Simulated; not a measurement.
# NaI (model cell, started as CsCl type): following an unstable mode

Wanted: the energy along a soft mode of NaI (model cell, started as CsCl type) and the structure at the end.

Main program and level: unnamed code; DFT PBEsol, scalar-relativistic, plane waves, PAW.

The structure was built from a prototype and need not be the compound's stable phase.

## Step 1: Starting point

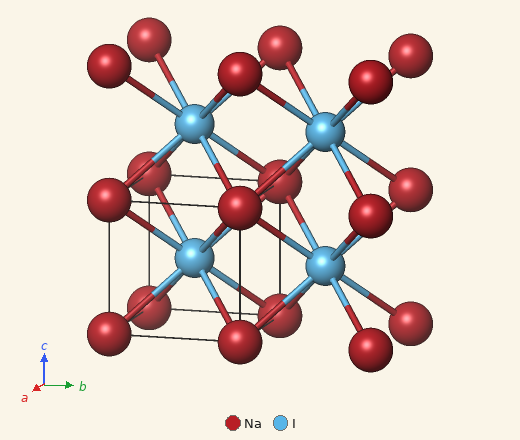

Start, viewed slightly off an axis; sodium red, iodine blue. 1×2×2 cells are drawn. Some periodic images of atoms are drawn too.

## Step 2: Response at finite wavevector

The cell comes from relaxations at this level that are not shown. Stability and thermal properties need the whole zone. Linear response on a 4×4×4 q mesh gives force constants as far as a supercell of that size would, and the tensors from the zone-centre run are typed in so that the long-range dipole term is interpolated apart.

Contents of input.yaml:

```yaml
crystal:
  lattice:
    - [3.987300671, 0.0, 0.0]
    - [0.0, 3.987300671, 0.0]
    - [0.0, 0.0, 3.987300671]
  atoms:
    - { symbol: Na, position: [0.0, 0.0, 0.0] }
    - { symbol: I, position: [0.5, 0.5, 0.5] }
kpoints:
  mp_grid: { grid: [8, 8, 8] }
hamiltonian:
  xc: pbesol
scf:
  occupations: { method: fixed }
output:
  eigenvalues: true
phonons:
  method: dfpt
  qmesh: [4, 4, 4]
  temperatures: { t_max: 1000, t_step: 50 }
  qpath:
    path:
      - [[0.0, 0.0, 0.0], [0.0, 0.5, 0.0], [0.5, 0.5, 0.0], [0.0, 0.0, 0.0], [0.5, 0.5, 0.5], [0.0, 0.5, 0.0]]
      - [[0.5, 0.5, 0.5], [0.5, 0.5, 0.0]]
    npoints: 10
  non_analytic_term:
    high_frequency_dielectric_tensor: [[3.8445, 0.0, 0.0], [0.0, 3.8445, 0.0], [0.0, 0.0, 3.8445]]
    born_effective_charges:
      - { species: Na, tensor: [[1.3253, 0.0, 0.0], [0.0, 1.3253, 0.0], [0.0, 0.0, 1.3253]] }
      - { species: I, tensor: [[-1.3253, 0.0, 0.0], [0.0, -1.3253, 0.0], [0.0, 0.0, -1.3253]] }
    source: "zone-centre run at this cell"
```

Run with:

```console
$ dft run input.yaml --threads 4 --pin off --max-ram 7168MiB --backend cpu --events-out ev --progress --plain --runs-dir out
```

Numbers of over 12 decimals in the logs are rounded to 6 here.

The log of the run:

```text
Engine: dft, x86_64-unknown-linux-gnu
Pseudopotentials: kind: paw
Pseudopotential: Na, paw, valence charge 9, recommended cutoff 420 eV (normal), Na.paw
Pseudopotential: I, paw, valence charge 17, recommended cutoff 420 eV (normal), I.paw
Functional definition: PBEsol
  exchange = pbesol_x
  correlation = pbesol_c
Crystal: 2 atoms, lattice volume = 63.392 Å³
Basis set: ecut = 420 eV, 1237 PW (Γ), exchange–correlation on 54×54×54 points (8 copies of the dense FFT grid, shifted against one another)
Bands: 17, of which v1, the nominal top of the filled ones, is band 13 counted from 1 (12 counted from 0)
Symmetry: 48 space group operations
k-points: 35 of 512
Non-local potential: Na, projectors of the file, l = 0: 3, l = 1: 2, l = 2: 1
Non-local potential: I, projectors of the file, l = 0: 2, l = 1: 2, l = 2: 2, l = 3: 2
PAW form: soft (Blöchl's): semilocal exchange-correlation on the pseudo side does not see the compensation charge
PAW frozen core: Na, regenerated for the run's functional, and the local potential with it (the file was generated under x = pbe(κ = 0.804, μ = 0.219515), c = pbe(β = 0.066725))
PAW frozen core: I, regenerated for the run's functional, and the local potential with it (the file was generated under x = pbe(κ = 0.804, μ = 0.219515), c = pbe(β = 0.066725))
PAW one-centre angular grid: Na, 110 points (default); XC on 64 Gauss nodes
PAW one-centre angular grid: I, 590 points (default); XC on 64 Gauss nodes
Initial density: superposition of atomic densities (neutral atoms: chi_scale 0, normalization atom), corrected by the library's trained network
Initial wavefunctions: pseudopotential atomic-orbital guess
Functional: x = pbesol(κ = 0.804, μ = 0.123457), c = pbesol(β = 0.046)
SCF iter   1: F=—  HF=-8910.410302 eV  |F-HF|=—  |Δ(HF+E_count)|=         —  Δρ=1.92e-3  dr2=1.27e-3  ethr=1.77e-3  ⟨swp⟩=5.0  Hψ=2629  notcnv=0  defer=61
preconditioner: auto → Resta (q_TF=auto, 2.352 Å⁻¹)  ε∞=2.6  [insulator: Δε(μ)=2.245 eV  Ē_g=10.408 eV  n_scr=18 (ndim 8)  ℏωp=13.2 eV  f_vac=0.040  ε∞_Penn≈2.6]
SCF iter   2: F=—  HF=-8910.408757 eV  |F-HF|=—  |Δ(HF+E_count)|=   1.54e-3  Δρ=1.19e-3  dr2=1.11e-3  ethr=4.88e-6  ⟨swp⟩=2.2  Hψ=1415  notcnv=0  defer=62
SCF iter   3: F=—  HF=-8910.408537 eV  |F-HF|=—  |Δ(HF+E_count)|=   2.20e-4  Δρ=3.13e-4  dr2=4.80e-5  ethr=4.25e-6  ⟨swp⟩=2.0  Hψ=1093  notcnv=0  defer=62
SCF iter   4: F=—  HF=-8910.408543 eV  |F-HF|=—  |Δ(HF+E_count)|=   6.02e-6  Δρ=1.32e-4  dr2=1.54e-5  ethr=1.85e-7  ⟨swp⟩=2.0  Hψ=1015  notcnv=0  defer=61
SCF iter   5: F=—  HF=-8910.408546 eV  |F-HF|=—  |Δ(HF+E_count)|=   2.82e-6  Δρ=3.70e-5  dr2=1.89e-6  ethr=5.93e-8  ⟨swp⟩=2.0  Hψ=700  notcnv=0  defer=54
SCF iter   6: F=—  HF=-8910.408548 eV  |F-HF|=—  |Δ(HF+E_count)|=   1.74e-6  Δρ=6.29e-6  dr2=4.66e-8  ethr=7.26e-9  ⟨swp⟩=2.0  Hψ=735  notcnv=0  defer=47
SCF iter   7: F=—  HF=-8910.408548 eV  |F-HF|=—  |Δ(HF+E_count)|=   3.98e-9  Δρ=1.02e-6  dr2=1.16e-9  ethr=1.79e-10  ⟨swp⟩=3.0  Hψ=1036  notcnv=0  defer=47
SCF iter   8: F=—  HF=-8910.408548 eV  |F-HF|=—  |Δ(HF+E_count)|=  9.82e-11  Δρ=3.62e-7  dr2=1.28e-10  ethr=4.48e-12  ⟨swp⟩=2.6  Hψ=1138  notcnv=0  defer=47
SCF iter   9: F=-8910.408548 eV  HF=-8910.408548 eV  |F-HF|=1.82e-12  |Δ(HF+E_count)|=  2.36e-11  Δρ=3.26e-8  dr2=1.20e-12  ethr=1.00e-12  ⟨swp⟩=7.3  Hψ=3600  notcnv=0
SCF 1 converged in 9 iterations: F = -8910.408548 eV  dr2 = 1.20e-12
  greatest PAW one-centre occupation: 0.999 electrons in one spin orbital (limit 2), on the Na atom at site 0 (counted from 0), in its partial waves of l = 0
NSCF: frozen V_eff on 35 k-points
NSCF: frozen V_eff on 75 k-points
DFPT response loops at q = (0, 0, 0) (fractional): preconditioner auto → none (the input reference at scf.mixing.eps_inf says where Resta's filter doesn't serve); β = 0.50; Broyden in place of MSR1
NSCF: frozen V_eff on 400 k-points
DFPT response loops at q = (0, 0, 0.25) (fractional): preconditioner auto → Resta (q_TF=auto, 2.352 Å⁻¹)  ε∞=5.1 (no band partly filled); β = 1.00, the filter's whole step (`scf.mixing.beta` (0.50) is not read by the response loops at its default; to damp them type it under 1.00, their step now; it binds the ground state too); Broyden in place of MSR1
NSCF: frozen V_eff on 250 k-points
DFPT response loops at q = (0, 0, -0.5) (fractional): mixed as the last ones told, above
NSCF: frozen V_eff on 640 k-points
DFPT response loops at q = (0, 0.25, 0.25) (fractional): mixed as the last ones told, above
NSCF: frozen V_eff on 400 k-points
DFPT response loops at q = (0, 0.25, -0.5) (fractional): mixed as the last ones told, above
NSCF: frozen V_eff on 250 k-points
DFPT response loops at q = (0, -0.5, -0.5) (fractional): mixed as the last ones told, above
NSCF: frozen V_eff on 576 k-points
DFPT response loops at q = (0.25, 0.25, 0.25) (fractional): mixed as the last ones told, above
NSCF: frozen V_eff on 640 k-points
DFPT response loops at q = (0.25, 0.25, -0.5) (fractional): mixed as the last ones told, above
NSCF: frozen V_eff on 400 k-points
DFPT response loops at q = (0.25, -0.5, -0.5) (fractional): mixed as the last ones told, above
NSCF: frozen V_eff on 150 k-points
DFPT response loops at q = (-0.5, -0.5, -0.5) (fractional): preconditioner auto → none (the input reference at scf.mixing.eps_inf says where Resta's filter doesn't serve); β = 0.50; Broyden in place of MSR1
SCF converged after 9 iterations
Free energy (F): -8910.408548 eV
Harris-Foulkes:  -8910.408548 eV  (|F-HF|=1.82e-12)
Internal energy: -8910.408548 eV  (E = F + TS)
E sigma→0 (E₀):  -8910.408548 eV
Fermi energy:    4.568360 eV
--- Per-component energies (eV) ---
  E_band       = -595.981567
  E_kinetic    = 310.498272
  E_local      = -3208.821233  (includes V_loc(G=0)·N_el)
  E_nonlocal   = 27.247007
  E_hartree    = 1455.241429
  E_xc         = -165.809028
  E_vxc        = -178.418109  (∫ρ·V_xc dr)
  E_paw        = -4990.517741  (= ΣΔE_a)
  E_vpaw       = -456.970304  (= ΣTr[D̂ρ^β])
  E_aug_tail   = -0.000008  (compensation charges beyond the density's cutoff)
  E_ewald      = -2338.714082
  E_core_change = 0.466836  (= ΣΔE_core)
  E_smearing   = -0.000000  (= −TS)
  E_closure    = -0.000000  (closes the sum)
  Σ components = -8910.408548   (vs F -8910.408548, Δ=0.00e0)
--- Band table (eV; the first three rows and the last of 35) ---
  k-point 0: bands = [... 9 lower, -7.4583, 3.8615, 3.8615, 3.8615, 6.8357, 9.9818, 9.9818, 15.9362]
  k-point 1: bands = [... 9 lower, -7.4091, 3.2236, 3.9090, 3.9090, 7.3046, 10.1137, 10.5110, 14.9016]
  k-point 2: bands = [... 9 lower, -7.2844, 2.1575, 4.0292, 4.0292, 8.0361, 10.5010, 11.5186, 13.6604]
  k-point 34: bands = [... 9 lower, -6.4716, 2.3017, 2.3017, 2.3017, 8.5848, 8.5848, 8.5848, 11.2703]
--- Phonons (Γ-DFPT): 2 representative perturbations + reference (Σ response iterations 6) ---
  ASR residual: 5.036e-6 → 0.000e0 eV/Å²; symmetrization residual: 4.514e-6 eV/Å²
  ASR residual per site (eV/Å²): 4.77e-6 5.04e-6
  Γ frequencies (cm⁻¹): 0.00 0.00 0.00 53.25 53.25 53.25
--- Phonons (arbitrary-q DFPT): 10 irreducible q on the 4×4×4 mesh ---
  q = [0.0000, 0.0000, 0.0000] (star 1, of the zone-centre solve; hermiticity 4.45e-5, symmetrization 3.70e-10): -0.00 -0.00 0.00 53.25 53.25 53.25
  q = [0.0000, 0.0000, 0.2500] (star 6, 4 solved perturbations in 640 linear systems a pass and spin channel, the states on 200 of 512 k-point pairs; hermiticity 2.16e-6, symmetrization 6.88e-12): -18.69 -18.69 51.85 51.85 64.97 155.79
  q = [0.0000, 0.0000, -0.5000] (star 3, 4 solved perturbations in 400 linear systems a pass and spin channel, the states on 125 of 512 k-point pairs; hermiticity 4.22e-13, symmetrization 1.58e-11): -31.82 -31.82 52.62 52.62 87.45 165.81
  q = [0.0000, 0.2500, 0.2500] (star 12, 4 solved perturbations in 1000 linear systems a pass and spin channel, the states on 320 of 512 k-point pairs; hermiticity 1.25e-6, symmetrization 1.31e-12): -30.62 49.31 60.09 61.89 72.66 123.48
  q = [0.0000, 0.2500, -0.5000] (star 12, 6 solved perturbations on 200 of 512 k-point pairs; hermiticity 1.59e-6, symmetrization 1.55e-13): -41.40 47.54 55.65 71.44 84.06 120.82
  q = [0.0000, -0.5000, -0.5000] (star 3, 4 solved perturbations in 400 linear systems a pass and spin channel, the states on 125 of 512 k-point pairs; hermiticity 1.17e-6, symmetrization 7.79e-13): -50.51 42.05 77.39 77.39 87.67 87.67
  q = [0.2500, 0.2500, 0.2500] (star 8, 2 solved perturbations on 288 of 512 k-point pairs; hermiticity 4.53e-6, symmetrization 2.78e-11): 55.77 55.77 56.31 74.32 74.32 101.54
  q = [0.2500, 0.2500, -0.5000] (star 12, 4 solved perturbations in 1000 linear systems a pass and spin channel, the states on 320 of 512 k-point pairs; hermiticity 3.24e-6, symmetrization 1.52e-12): 48.25 50.16 69.45 77.67 79.47 104.06
  q = [0.2500, -0.5000, -0.5000] (star 6, 4 solved perturbations in 640 linear systems a pass and spin channel, the states on 200 of 512 k-point pairs; hermiticity 3.42e-6, symmetrization 6.91e-13): 40.77 73.93 73.93 76.35 92.43 92.43
  q = [-0.5000, -0.5000, -0.5000] (star 1, 2 solved perturbations on 75 of 512 k-point pairs; hermiticity 2.19e-12, symmetrization 6.70e-11): 68.40 68.40 68.40 98.84 98.84 98.84
  sum rule: each row above includes the acoustic sum rule's correction from the zone centre's row sums; it moved no ω² by more than (0.24 cm⁻¹)²
  mesh force constants: q→R imaginary residual 2.23e-19; ASR residual 5.036e-6 → 0.000e0 eV/Å²; symmetrization residual 6.661e-16 eV/Å²
  interpolated dispersion: 63 rows × 6 modes
  density of states and harmonic sums: on the 16×16×16 q-mesh, interpolated from the force constants of a 4×4×4 supercell (with the dipole–dipole term of supplied tensors)
  largest difference from the sums on the solved wave vectors: F 5.80e-2 eV, S 6.97e-5 and C_V 1.22e-5 eV/K
  zero-point energy: 0.024086 eV/cell   skipped modes (ω ≤ 0): 111, of them read as no rigid motion or as one in doubt: 108 (6.145e-1 modes/cell left out, lowest -50.51 cm⁻¹)   left out of the sums: 1.03e-1 of the cell's modes: C_V's classical limit lies that fraction below 3 k_B per atom; for a crystal, a wire or a layer, F and S can be off by more, and a phonons.interpolated_qmesh denser along its periods is the remedy for the sampling
```

Run time: 93 s. Hardware: 4 threads of Intel Xeon Platinum 8375C at 2.90GHz (Ice Lake), shared host; peak memory 1.1 GiB; 5.9 min of CPU time.

This step gave:

| Property | Result |
| --- | --- |
| gap on the k-mesh | 2.267 eV |
| volume per atom | 31.70 Å³ |
| sum-rule residual before enforcement | 5.04e-6 eV/Å² |
| lowest frequency on the path | -50.51 cm⁻¹ |
| point group | m-3m |
| highest frequency on the path or at a solved wavevector | 165.8 cm⁻¹ |
| highest optical mode at the zone centre (no LO-TO term) | 53.25 cm⁻¹ |
| lowest optical zone-centre mode | 53.25 cm⁻¹ |
| lowest mode on the q mesh (acoustic modes at Γ apart) | -50.51 cm⁻¹ |

Frequencies (cm⁻¹) solved at each irreducible wavevector; negative means imaginary. Frequencies by wavevector, by row:

```
q in reciprocal lattice units  star  mode 1  mode 2  mode 3  mode 4  mode 5  mode 6
                        0 0 0     1       0       0       0    53.2    53.2    53.2
                     0 0 0.25     6   -18.7   -18.7    51.9    51.9      65   155.8
                     0 0 -0.5     3   -31.8   -31.8    52.6    52.6    87.5   165.8
                  0 0.25 0.25    12   -30.6    49.3    60.1    61.9    72.7   123.5
                  0 0.25 -0.5    12   -41.4    47.5    55.6    71.4    84.1   120.8
                  0 -0.5 -0.5     3   -50.5      42    77.4    77.4    87.7    87.7
               0.25 0.25 0.25     8    55.8    55.8    56.3    74.3    74.3   101.5
               0.25 0.25 -0.5    12    48.2    50.2    69.5    77.7    79.5   104.1
               0.25 -0.5 -0.5     6    40.8    73.9    73.9    76.3    92.4    92.4
               -0.5 -0.5 -0.5     1    68.4    68.4    68.4    98.8    98.8    98.8
```

Interpolated from a 4×4×4 q mesh, with the LO-TO term (at Γ the limit along the path; where Γ stands inside the path, tables give the limit on arrival). The phonon branches at the labelled points (cm⁻¹):

```
    point  branch 1  branch 2  branch 3  branch 4  branch 5  branch 6
        Γ         0         0         0        53        53       145
        X       -32       -32        53        53        87       166
        M       -50        42        77        77        88        88
        Γ         0         0         0        53        53       145
        R        68        68        68        99        99        99
        X       -32       -32        53        53        87       166
jump to R        68        68        68        99        99        99
        M       -50        42        77        77        88        88
```

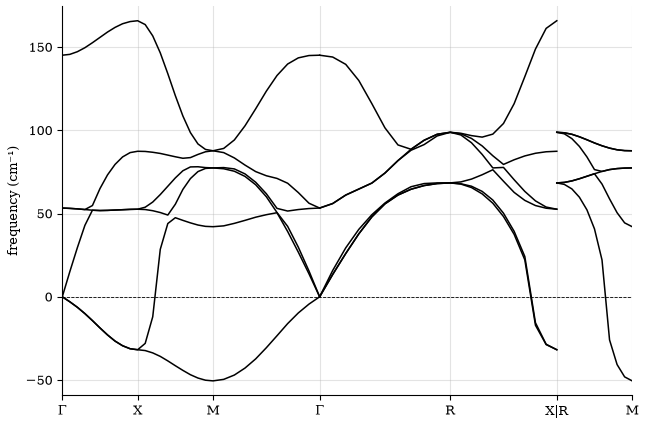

Phonon branches along the path.

Symmetry leaves 10 wavevectors to solve. The lowest mode among them, the acoustic zeros apart, lies at q = (0, -0.5, -0.5) and is imaginary, 50.5i cm⁻¹, so the energy falls along it.

## Step 3: The mode frozen in, largest atomic shift 0 Å

The mode followed lies at q = (0, 0.25, -0.5) with frequency 41.4i cm⁻¹, one of the unstable modes though not the softest. At small amplitude the distorted cell has space group no. 67 by a symmetry search on the positions. The undistorted cell that holds it gives the zero of energy on the same k mesh.

System of this step: NaI (model cell, started as CsCl type). The structure is cubic, space group Pm-3m (No. 221). The conventional cell has a = 3.987 Å, b = 3.987 Å, c = 3.987 Å, α = 90.00°, β = 90.00°, γ = 90.00°. Nearest to Na lie 8 I at 3.45 Å. Nearest to I lie 8 Na at 3.45 Å. Farther neighbours and most contacts between anions are not listed.

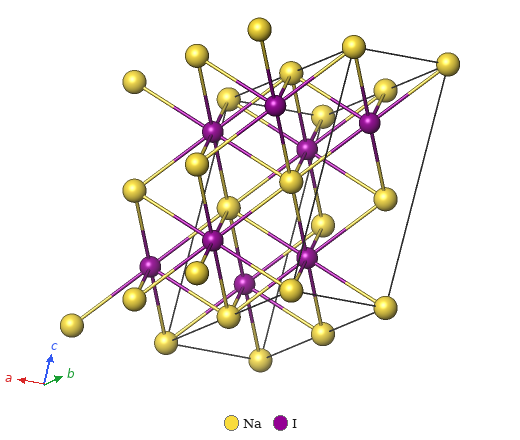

The cell of this step (sodium yellow, iodine purple). 2×1×1 cells are drawn. Some periodic images of atoms are drawn too.

Contents of input.yaml:

```yaml
crystal:
  lattice:
    - [-3.987300671, 0.0, 0.0]
    - [0.0, 0.0, -7.9746013419]
    - [0.0, -7.9746013419, -3.987300671]
  atoms:
    - { symbol: Na, position: [0.0, 0.75, 0.5] }
    - { symbol: Na, position: [0.0, 0.25, 0.5] }
    - { symbol: Na, position: [0.0, 0.5, 1.0] }
    - { symbol: Na, position: [0.0, 1.0, 1.0] }
    - { symbol: I, position: [0.5, 0.625, 0.25] }
    - { symbol: I, position: [0.5, 0.125, 0.25] }
    - { symbol: I, position: [0.5, 0.375, 0.75] }
    - { symbol: I, position: [0.5, 0.875, 0.75] }
kpoints:
  mp_grid: { grid: [6, 4, 4] }
hamiltonian:
  xc: pbesol
scf:
  occupations: { method: gaussian, width: 0.02 }
output:
  forces: true
  stress: true
  eigenvalues: true
```

The log of the run:

```text
[...]
Crystal: 8 atoms, lattice volume = 253.569 Å³
Basis set: ecut = 420 eV, 4963 PW (Γ), exchange–correlation on 54×108×120 points (8 copies of the dense FFT grid, shifted against one another)
Bands: 63, of which v1, the nominal top of the filled ones, is band 52 counted from 1 (51 counted from 0)
Symmetry: 32 space group operations
[...]
k-points: 28 of 96
[...]
k-point 0: bands = [... 48 lower, 4.2146, 4.2147, 4.3836, 4.3836, 6.8358, 8.6588, 8.6588, 9.1322, ... 5 higher]
  k-point 1: bands = [... 48 lower, 4.1584, 4.1584, 4.2626, 4.5127, 7.3048, 7.6179, 8.7334, 9.5970, ... 5 higher]
  k-point 2: bands = [... 48 lower, 4.0296, 4.2146, 4.2147, 4.5689, 7.2281, 8.0363, 8.0363, 9.1322, ... 5 higher]
  k-point 27: bands = [... 48 lower, 3.0949, 3.0949, 3.2659, 4.3835, 7.7408, 8.6589, 8.7758, 8.7758, ... 5 higher]
[key lines of the parts left out:]
SCF converged after 6 iterations
Free energy (F): -35641.631880 eV
Fermi energy:    5.702428 eV
P = ⅓ Tr σ = 0.0064 GPa (0.064 kbar)
```

The job ended after 4.2 s (4 threads; peak memory 0.86 GiB; 16 s of CPU time).

Numbers from this step:

- pressure: 0.006374 GPa
- energy from the undistorted cell: 0 meV/atom

At this level the gap is 2.27 eV on the k-mesh of the self-consistent run, which can miss the band edges.

## Step 4: The mode frozen in, largest atomic shift 0.6 Å

The atoms are moved along the unstable eigenvector, the largest shift by 0.6 Å, with the cell fixed.

input.yaml, the sections that differ from step 3:

```yaml
crystal:
  lattice:
    - [-3.987300671, 0.0, 0.0]
    - [0.0, 0.0, -7.9746013419]
    - [0.0, -7.9746013419, -3.987300671]
  atoms:
    - { symbol: Na, position: [0.0, 0.75, 0.5] }
    - { symbol: Na, position: [0.0, 0.25, 0.5] }
    - { symbol: Na, position: [0.0, 0.5, 1.0] }
    - { symbol: Na, position: [0.0, 1.0, 1.0] }
    - { symbol: I, position: [0.6504777416, 0.625, 0.25] }
    - { symbol: I, position: [0.3495222584, 0.125, 0.25] }
    - { symbol: I, position: [0.3495222584, 0.375, 0.75] }
    - { symbol: I, position: [0.6504777416, 0.875, 0.75] }
# kpoints, hamiltonian, scf, output: as in step 3
```

The log of the run:

```text
[...]
Crystal: 8 atoms, lattice volume = 253.569 Å³
Basis set: ecut = 420 eV, 4963 PW (Γ), exchange–correlation on 54×108×120 points (8 copies of the dense FFT grid, shifted against one another)
Bands: 63, of which v1, the nominal top of the filled ones, is band 52 counted from 1 (51 counted from 0)
Symmetry: 8 space group operations
[...]
k-points: 28 of 96
[...]
k-point 0: bands = [... 48 lower, 3.9665, 4.1629, 4.2562, 4.2887, 6.9595, 8.6928, 8.7374, 9.1406, ... 5 higher]
  k-point 1: bands = [... 48 lower, 3.9991, 4.1498, 4.2109, 4.3085, 7.4366, 7.6868, 8.8199, 9.3952, ... 5 higher]
  k-point 2: bands = [... 48 lower, 4.0493, 4.1303, 4.1534, 4.3410, 7.3041, 8.1063, 8.2737, 8.9800, ... 5 higher]
  k-point 27: bands = [... 48 lower, 3.0897, 3.1645, 3.2113, 3.8630, 7.9484, 8.3322, 8.5769, 8.9848, ... 5 higher]
[key lines of the parts left out:]
SCF converged after 7 iterations
Free energy (F): -35641.841549 eV
Fermi energy:    5.650273 eV
P = ⅓ Tr σ = 0.7143 GPa (7.143 kbar)
```

Wall time 4.3 s (4 threads); peak memory 0.86 GiB.

Numbers from this step:

```
pressure                         : 0.7143 GPa
gap on the k-mesh                : 2.619 eV
energy from the undistorted cell : -26.21 meV/atom
```

The energy, extrapolated to zero smearing, is -26.21 meV/atom against the undistorted cell.

The run ends at a pressure of 0.71 GPa, with forces up to 0.11 eV/Å.

(Continued in part 2 of 2.)

[Logs are printed without paths, hosts, clocks, repeated set-up lines and the standing remarks that a program may print on its own settings, such as how far it seeks lower states.]

[Hosts, paths, dates, database ids (printed as entryN), source tags and the programs' standing remarks are cut or masked in the printed files.]
